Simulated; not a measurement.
# (ZnSe)1(BeTe)2 [001] superlattice, started as zinc blende: phonon inputs changed, part 2 of 2

Wanted: the effect of changed and faulty phonon settings on (ZnSe)1(BeTe)2 [001] superlattice, started as zinc blende.

DFT PBEsol, scalar-relativistic, plane waves, PAW.

So far: Starting point; Zone-centre response.

The structure was built from a prototype and need not be the compound's stable phase.

In doubt: the program warns that the response may not be converged on this k-mesh (step 2), which bears on the force constants and all frequencies.

### 2. Zone-centre response (continued)

Without the LO-TO term. Patterns of degenerate modes are one choice out of their space. The modes at Γ (shares of kinetic energy by element, %):

| mode | frequency (cm⁻¹) | symmetry | Be % | Se % | Te % | Zn % |
| --- | --- | --- | --- | --- | --- | --- |
| 1 | 0.0 | acoustic | 4 | 19 | 61 | 16 |
| 2 | 0.0 | acoustic | 4 | 19 | 61 | 16 |
| 3 | 0.0 | acoustic | 4 | 19 | 61 | 16 |
| 4 | 68.2 | B1 | 3 | 10 | 63 | 24 |
| 5 | 71.3 | B2 | 3 | 22 | 43 | 33 |
| 6 | 86.7 | B2 | 4 | 3 | 84 | 9 |
| 7 | 99.4 | B1 | 8 | 62 | 30 | 0 |
| 8 | 133.5 | A1 | 1 | 1 | 84 | 14 |
| 9 | 154.3 | A1 | 2 | 53 | 38 | 7 |
| 10 | 189.5 | B1 | 0 | 0 | 40 | 60 |
| 11 | 208.4 | B2 | 0 | 56 | 1 | 43 |
| 12 | 219.1 | A1 | 0 | 25 | 11 | 63 |
| 13 | 383.1 | B1 | 91 | 9 | 0 | 0 |
| 14 | 439.4 | B2 | 94 | 0 | 5 | 0 |
| 15 | 443.4 | B1 | 94 | 0 | 6 | 0 |
| 16 | 463.9 | B2 | 94 | 0 | 6 | 0 |
| 17 | 479.6 | A1 | 95 | 1 | 4 | 0 |
| 18 | 523.4 | A1 | 98 | 1 | 1 | 0 |

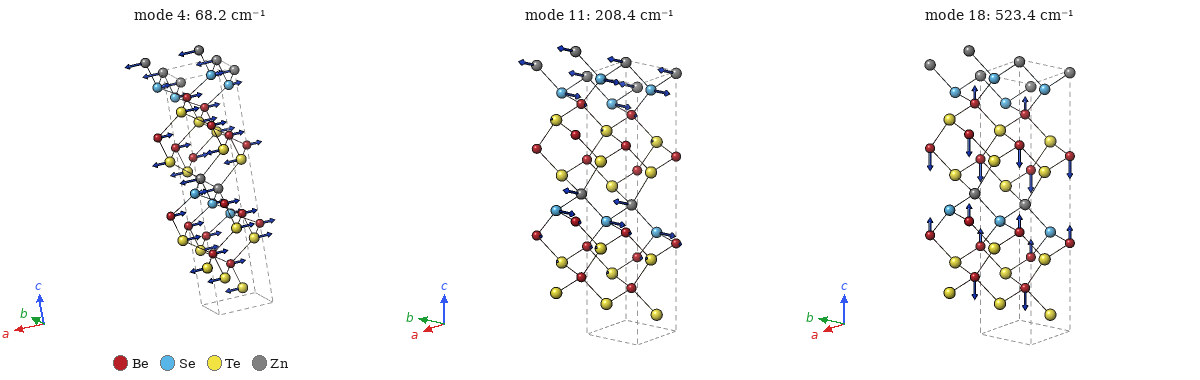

Displacement patterns of modes 4, 11 and 18 at Γ; arrows are exaggerated. 1×2×1 conventional cells are drawn. Some periodic images of atoms are drawn too.

Before it was imposed, the acoustic sum rule was missed by 8.3e-5 eV/Å² and the charge sum rule by 0.017 e. Small misses are needed for a sound result but don't prove that mesh and cutoff are converged. The lowest optical mode is real, 68.2 cm⁻¹.

The log warns of the k mesh: “the force constants stand on the 8×8×8 k-mesh, whose period is 11.15 times the interband length at k = (0.0000, 0.0000, 0.0000), direct gap 1.866 eV, under 14: take them and everything formed from them as unconverged”.

### 3. Test: a typed displacement of 0.01 Å

The change under test: a typed displacement of 0.01 Å. A short step drowns in force noise and a long one picks up anharmonic terms. Against the base run the input also has finite displacements, to which this key belongs, in place of linear response, in the unit cell, no field response and no Raman tensors.

Input file input.yaml:

```yaml
crystal:
  lattice:
    - [2.807691952, 2.807691952, 0.0]
    - [-2.7953124722, 2.7953124722, 0.0]
    - [2.8015022121, 0.0061897399, 8.4436693613]
  atoms:
    - { symbol: Be, position: [0.3374288838, 0.6625711162, 0.3251422324] }
    - { symbol: Be, position: [0.671077023, 0.328922977, 0.6578459541] }
    - { symbol: Se, position: [0.4065367245, 0.0934632755, 0.1869265511] }
    - { symbol: Te, position: [0.7543838007, 0.7456161993, 0.4912323986] }
    - { symbol: Te, position: [0.0894195403, 0.4105804597, 0.8211609193] }
    - { symbol: Zn, position: [-0.0088459722, 0.0088459722, 0.0176919444] }
kpoints:
  mp_grid: { grid: [8, 8, 8] }
hamiltonian:
  xc: pbesol
scf:
  occupations: { method: fixed }
output:
  eigenvalues: true
phonons:
  method: fd
  supercell: [1, 1, 1]
  amplitude: 0.01
```

Run with:

```console
dft run input.yaml --threads 4 --pin off --max-ram 14336MiB --backend cpu --events-out ev --progress --plain --runs-dir out
```

Numbers of over 12 decimals in the logs are rounded to 6 here.

What it wrote:

```text
[...]
Crystal: 6 atoms, lattice volume = 132.538 Å³
Basis set: ecut = 420 eV, 2613 PW (Γ), exchange–correlation on 54×54×120 points (8 copies of the dense FFT grid, shifted against one another)
Bands: 39, of which v1, the nominal top of the filled ones, is band 32 counted from 1 (31 counted from 0)
Symmetry: 4 space group operations
k-points: 95 of 512 (time reversal used)
[...]
SCF iter   1: F=—  HF=-22691.571077 eV  |F-HF|=—  |Δ(HF+E_count)|=         —  Δρ=2.81e-3  dr2=1.30e-2  ethr=1.77e-3  ⟨swp⟩=5.4  Hψ=13707  notcnv=0  defer=434
[...]
SCF iter  10: F=-22691.566907 eV  HF=-22691.566907 eV  |F-HF|=8.00e-11  |Δ(HF+E_count)|=   1.43e-9  Δρ=3.78e-7  dr2=2.14e-10  ethr=1.56e-12  ⟨swp⟩=12.9  Hψ=20660  notcnv=0
SCF 1 converged in 10 iterations: F = -22691.566907 eV  dr2 = 2.14e-10
[...]
Symmetry: 1 space group operations
k-points: 260 of 512 (time reversal used)
[...]
iter 1 solved again at ethr=1.56e-7 eV; its pass at ethr=3.10e-3 eV (dr2=1.00e-4 eV) is discarded
[...]
SCF iter   8: F=-22691.566505 eV  HF=-22691.566505 eV  |F-HF|=1.82e-11  |Δ(HF+E_count)|=  3.35e-10  Δρ=1.92e-7  dr2=5.01e-11  ethr=1.00e-12  ⟨swp⟩=5.0  Hψ=39828  notcnv=0
SCF 2 converged in 8 iterations: F = -22691.566505 eV  dr2 = 5.01e-11
[...]
SCF iter   5: F=-22691.566496 eV  HF=-22691.566496 eV  |F-HF|=1.46e-11  |Δ(HF+E_count)|=  2.18e-11  Δρ=1.45e-7  dr2=2.20e-11  ethr=1.00e-12  ⟨swp⟩=5.0  Hψ=37274  notcnv=0
SCF 3 converged in 5 iterations: F = -22691.566496 eV  dr2 = 2.20e-11
[...]
SCF iter   8: F=-22691.566596 eV  HF=-22691.566596 eV  |F-HF|=2.18e-11  |Δ(HF+E_count)|=  2.91e-11  Δρ=1.26e-7  dr2=2.36e-11  ethr=1.00e-12  ⟨swp⟩=4.6  Hψ=37355  notcnv=0
SCF 4 converged in 8 iterations: F = -22691.566596 eV  dr2 = 2.36e-11
[...]
SCF iter   4: F=-22691.566600 eV  HF=-22691.566600 eV  |F-HF|=1.46e-11  |Δ(HF+E_count)|=  2.55e-11  Δρ=2.26e-7  dr2=5.76e-11  ethr=1.00e-12  ⟨swp⟩=5.0  Hψ=41941  notcnv=0
SCF 5 converged in 4 iterations: F = -22691.566600 eV  dr2 = 5.76e-11
[...]
SCF iter   8: F=-22691.566541 eV  HF=-22691.566541 eV  |F-HF|=3.64e-11  |Δ(HF+E_count)|=  6.22e-10  Δρ=1.61e-7  dr2=4.40e-11  ethr=1.00e-12  ⟨swp⟩=3.1  Hψ=41869  notcnv=0
SCF 6 converged in 8 iterations: F = -22691.566541 eV  dr2 = 4.40e-11
[...]
SCF iter   5: F=-22691.566536 eV  HF=-22691.566536 eV  |F-HF|=8.73e-11  |Δ(HF+E_count)|=  2.18e-11  Δρ=3.08e-7  dr2=7.91e-11  ethr=1.00e-12  ⟨swp⟩=5.0  Hψ=39695  notcnv=0
SCF 7 converged in 5 iterations: F = -22691.566536 eV  dr2 = 7.91e-11
[...]
SCF iter   7: F=-22691.566560 eV  HF=-22691.566560 eV  |F-HF|=3.64e-11  |Δ(HF+E_count)|=  9.75e-10  Δρ=2.04e-7  dr2=9.44e-11  ethr=1.00e-12  ⟨swp⟩=3.1  Hψ=42020  notcnv=0
SCF 8 converged in 7 iterations: F = -22691.566560 eV  dr2 = 9.44e-11
[...]
SCF iter   5: F=-22691.566557 eV  HF=-22691.566557 eV  |F-HF|=0.00e0  |Δ(HF+E_count)|=  6.55e-11  Δρ=1.28e-7  dr2=2.18e-11  ethr=1.00e-12  ⟨swp⟩=5.0  Hψ=33936  notcnv=0
SCF 9 converged in 5 iterations: F = -22691.566557 eV  dr2 = 2.18e-11
[...]
SCF iter   8: F=-22691.566488 eV  HF=-22691.566488 eV  |F-HF|=2.18e-11  |Δ(HF+E_count)|=  2.55e-11  Δρ=1.70e-7  dr2=6.14e-11  ethr=1.00e-12  ⟨swp⟩=3.7  Hψ=42390  notcnv=0
SCF 10 converged in 8 iterations: F = -22691.566488 eV  dr2 = 6.14e-11
[...]
SCF iter   4: F=-22691.566499 eV  HF=-22691.566499 eV  |F-HF|=5.82e-11  |Δ(HF+E_count)|=  3.64e-11  Δρ=2.79e-7  dr2=6.79e-11  ethr=1.00e-12  ⟨swp⟩=5.0  Hψ=40164  notcnv=0
SCF 11 converged in 4 iterations: F = -22691.566499 eV  dr2 = 6.79e-11
[...]
SCF iter   8: F=-22691.566588 eV  HF=-22691.566588 eV  |F-HF|=1.09e-11  |Δ(HF+E_count)|=  1.24e-10  Δρ=1.84e-7  dr2=5.29e-11  ethr=1.00e-12  ⟨swp⟩=3.6  Hψ=41033  notcnv=0
SCF 12 converged in 8 iterations: F = -22691.566588 eV  dr2 = 5.29e-11
[...]
SCF iter   6: F=-22691.566589 eV  HF=-22691.566589 eV  |F-HF|=0.00e0  |Δ(HF+E_count)|=  2.18e-11  Δρ=9.38e-8  dr2=4.53e-12  ethr=1.00e-12  ⟨swp⟩=5.0  Hψ=38942  notcnv=0
SCF 13 converged in 6 iterations: F = -22691.566589 eV  dr2 = 4.53e-12
SCF converged after 10 iterations
Free energy (F): -22691.566907 eV
[...]
Internal energy: -22691.566907 eV  (E = F + TS)
E sigma→0 (E₀):  -22691.566907 eV
Fermi energy:    7.608592 eV
[...]
--- Forces (eV/Å), atoms counted from 1 ---
  atom   1  Be     0.00000000     0.00000000    -0.00031210
  atom   2  Be     0.00000000    -0.00000000     0.00022427
  atom   3  Se    -0.00000000     0.00000000     0.00036017
  atom   4  Te    -0.00000000    -0.00000000    -0.00097528
  atom   5  Te     0.00000000     0.00000000     0.00087301
  atom   6  Zn     0.00000000     0.00000000    -0.00016983
  max |Σ_I F_I| component: 2.45e-7 eV/Å
--- Band table (eV; the first three rows and the last of 95) ---
  k-point 0: bands = [... 28 lower, 5.6105, 7.1972, 7.3613, 7.6086, 9.4750, 9.7163, 10.3088, 10.8582, ... 3 higher]
  k-point 1: bands = [... 28 lower, 5.6617, 7.0178, 7.2862, 7.5459, 9.4682, 9.8162, 10.3661, 10.7854, ... 3 higher]
  k-point 2: bands = [... 28 lower, 5.7912, 6.5878, 7.0871, 7.3883, 9.4257, 10.0284, 10.3807, 10.8950, ... 3 higher]
  k-point 94: bands = [... 28 lower, 4.4030, 4.4914, 4.7054, 4.8277, 9.8474, 10.0707, 10.0929, 11.0724, ... 3 higher]
--- Phonons: 12 displaced members + reference (amplitude 0.01 Å, Σ member SCF iterations 76) ---
  symmetry images taken by strict's conditions (phonons.symmetry_images: auto; settled by no image being taken that strict refuses)
  ASR residual: 4.619e-4 → 0.000e0 eV/Å²; symmetrization residual: 9.428e-5 eV/Å²
  largest component of a force at the reference: 9.8e-4 eV/Å
  ASR residual per site (eV/Å²): 2.23e-4 4.77e-5 4.62e-4 1.18e-4 1.12e-4 4.20e-5
[...]
density of states and harmonic sums: on the 16×16×8 q-mesh, interpolated from the force constants of a 1×1×1 supercell (no non-analytic term)
  largest difference from the sums on the solved wave vectors: F 4.81e-1 eV, S 7.39e-4 and C_V 2.58e-4 eV/K
  zero-point energy: 0.264073 eV/cell   skipped modes (ω ≤ 0): 3   left out of the sums: 8.14e-5 of the cell's modes: C_V's classical limit lies that fraction below 3 k_B per atom; for a crystal, a wire or a layer, F and S can be off by more, and a phonons.interpolated_qmesh denser along its periods is the remedy for the sampling
```

Elapsed: 4.8 min, on 4 threads of Arm Neoverse V2, shared host; peak memory 1.3 GiB; 19 min of CPU time.

This step gave:

| Property | Result |
| --- | --- |
| sum-rule residual before enforcement | 4.62e-4 eV/Å² |
| lowest optical zone-centre mode | 68.18 cm⁻¹ |

Without the LO-TO term. Patterns of degenerate modes are one choice out of their space. Modes at Γ, with each element's share of the kinetic energy:

(Unchanged from step 2.)

With finite displacements and a typed displacement of 0.01 Å in place of linear response, the modes at Γ move by less than 0.1 cm⁻¹.

### 4. Outcome

```json
{
 "highest optical mode at the zone centre (no LO-TO term), base": "523 cm⁻¹",
 "lowest optical zone-centre mode, base": "68.2 cm⁻¹",
 "highest optical mode at the zone centre (no LO-TO term), a typed displacement of 0.01 Å": "523 cm⁻¹",
 "lowest optical zone-centre mode, a typed displacement of 0.01 Å": "68.2 cm⁻¹"
}
```

What this shows: With finite displacements and a typed displacement of 0.01 Å in place of linear response, the modes at Γ move by less than 0.1 cm⁻¹. With the field response the log warns that the k mesh is coarse for the force constants too, so the frequencies may not be converged. Spin-orbit coupling is left out, which can matter for the heavy elements here. The starting cell was built on a prototype and not taken from a measurement, so the phase need not exist. These are harmonic frequencies at zero temperature: anharmonic shifts, linewidths and thermal expansion are left out.

[Logs are printed without paths, hosts, clocks, repeated set-up lines and the standing remarks that a program may print on its own settings, such as how far it seeks lower states.]

[Hosts, paths, dates, database ids (printed as entryN), source tags and the programs' standing remarks are cut or masked in the printed files.]
